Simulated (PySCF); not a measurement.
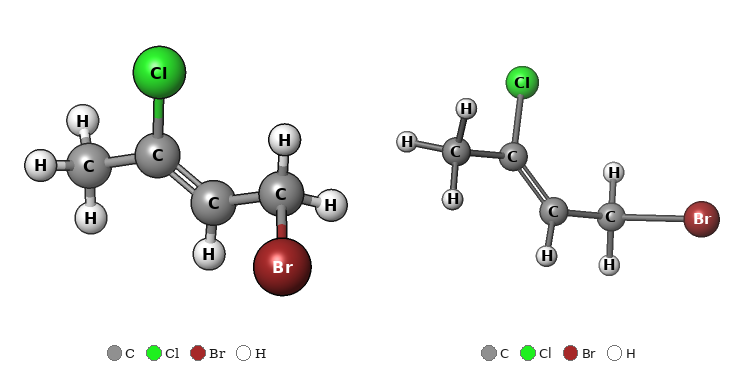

The same structure drawn twice, from different directions.

The geometry was computed by an optimisation with GFN2-xTB. No frequency run is at hand to confirm it as a minimum.

Identify the structure.

Formula C4H6BrCl. SMILES: `C/C(Cl)=C/CBr`. It has no ring. Among its groups: alkene, C–Cl bond, C–Br bond. The point group is C1. Coordination: 2 C tetrahedral; 2 C trigonal planar.

The parts below concern this one geometry. Atoms keep their numbers from picture to picture.

### Dipole moment

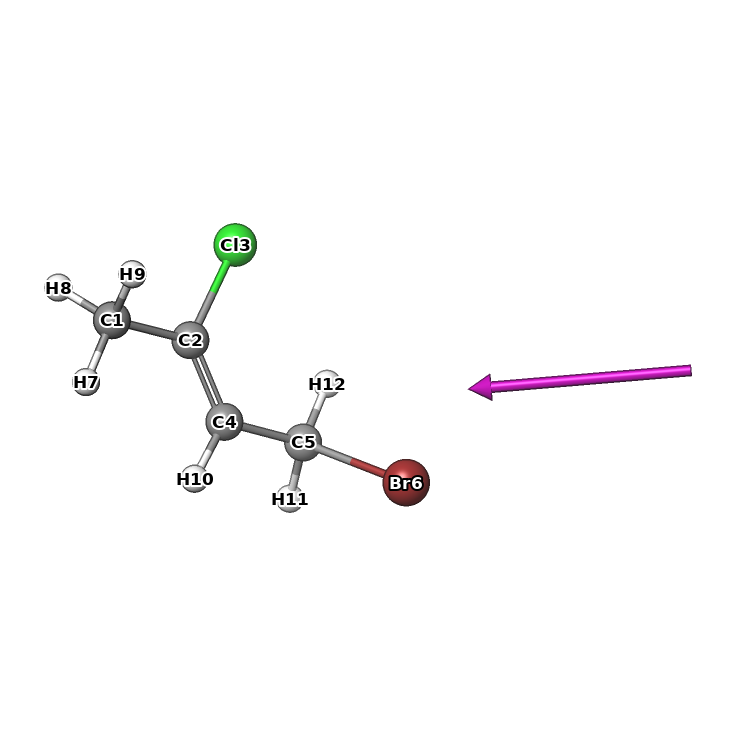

The arrow beside the molecule shows the direction of the dipole moment, from the negative to the positive end (its length means nothing). No frequency run is at hand to confirm it as a minimum. Level of theory: PBE0/pcSseg-1, gas phase (PySCF 2.14.0).

**How large is the dipole moment?**

2.50 D; it points from the side of Br6 to the side of H8 (the outermost atoms at the two ends).

### Polarisability

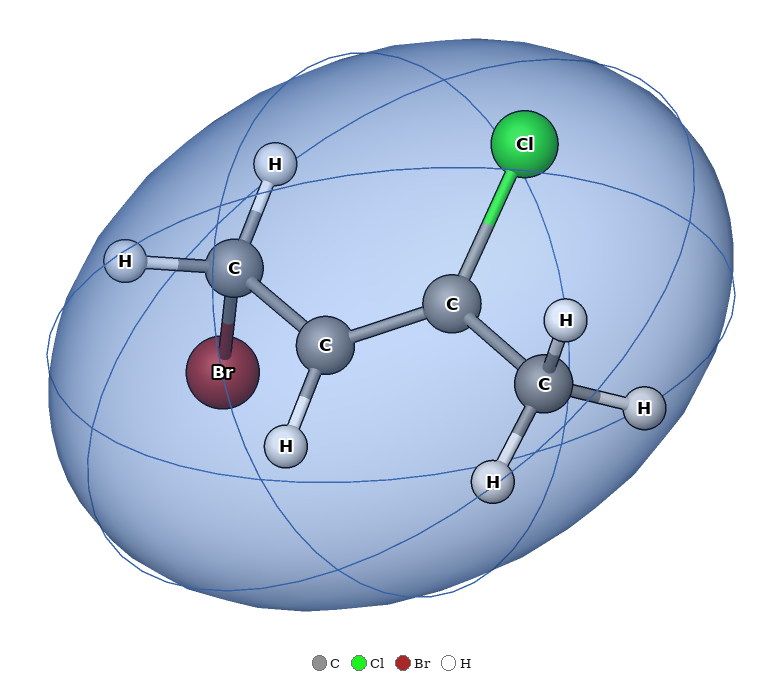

The ellipsoid shows the static dipole polarisability: its half-axes are proportional to the principal values. No frequency run is at hand to confirm it as a minimum. Level of theory: PBE0/def2-SVPD (PySCF 2.14.0).

**Give the principal values, the mean and the anisotropy.**

Principal values 69.0, 80.3, 116.9 bohr³; mean 88.7 bohr³ (13.15 Å³); anisotropy 43.4 bohr³, so the longest axis is 1.69 times the shortest.

### NMR shielding

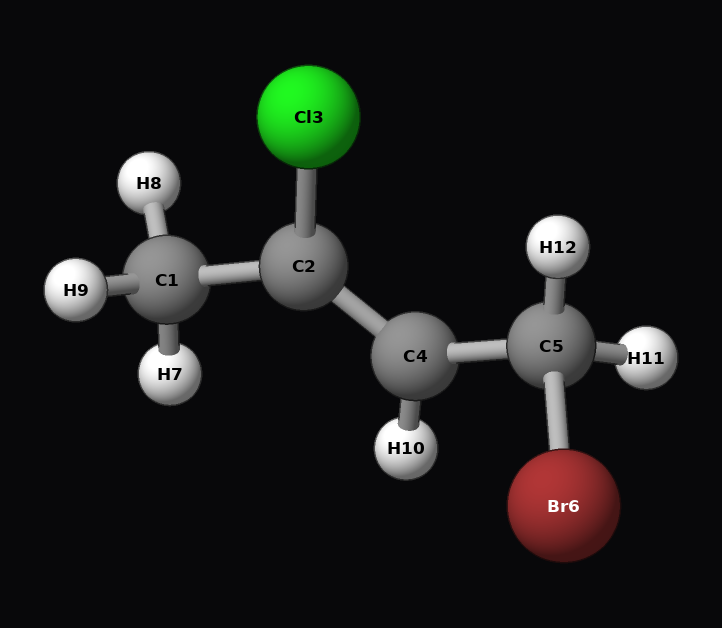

No frequency run is at hand to confirm it as a minimum. Properties computed with GIAO PBE0/pcSseg-1 NMR shielding, non-relativistic, gas phase (PySCF 2.14.0). Principal shieldings σ11 ≤ σ22 ≤ σ33, span Ω = σ33 − σ11, skew κ = 3(σiso − σ22)/Ω.

Give the shielding tensors of the Cl atoms.

```
atom    σ11    σ22    σ33   σiso      Ω      κ
 Cl3  489.7  735.1  931.2  718.7  441.5  −0.11
```

Shieldings and span in ppm.

### Excitation

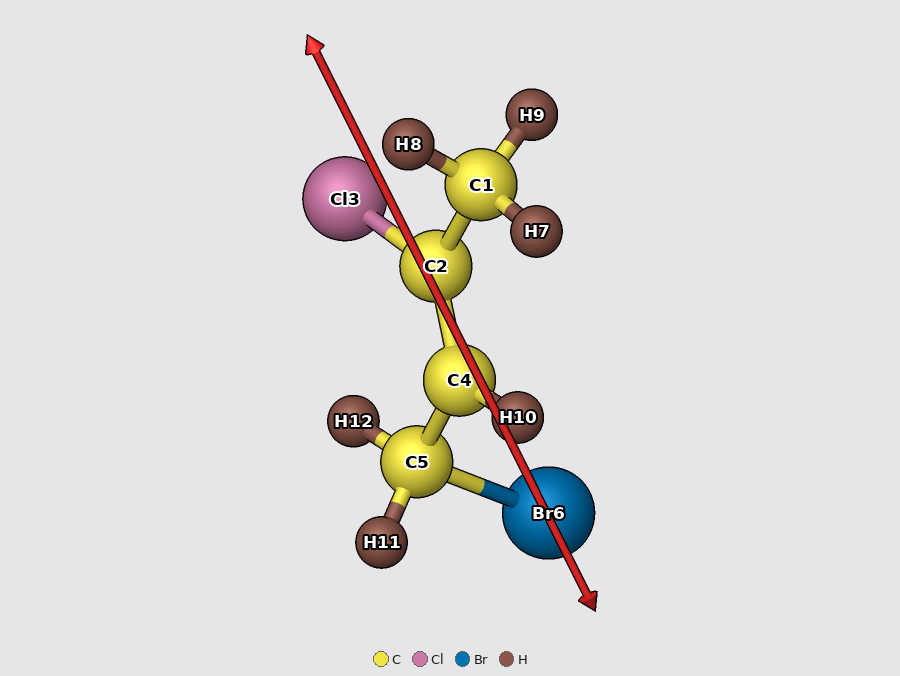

The double arrow shows the direction of the transition dipole to excited singlet state 3 (its length means nothing). No frequency run is at hand to confirm it as a minimum. Properties computed with TDDFT PBE0/def2-SVPD, vertical, gas phase, core orbitals frozen in the response (PySCF 2.14.0).

**Give its energy, strength and character.**

5.81 eV (213 nm), oscillator strength 0.18, mainly HOMO−2 → LUMO (weight 0.67); transition dipole 2.86 D.

The geometry is semi-empirical. Around Br such bond lengths and angles can be off by a tenth of an ångström or more and by several degrees, and values that hang on the shape move with them.

Wall time of the runs with 12 atoms in the input: PBE0/pcSseg-1 NMR shielding, 34 s; TDDFT PBE0/def2-SVPD, 47 s. They ran on one thread of Arm Neoverse N1. This isn't a like-for-like benchmark. The hosts were shared, so the times are rough.
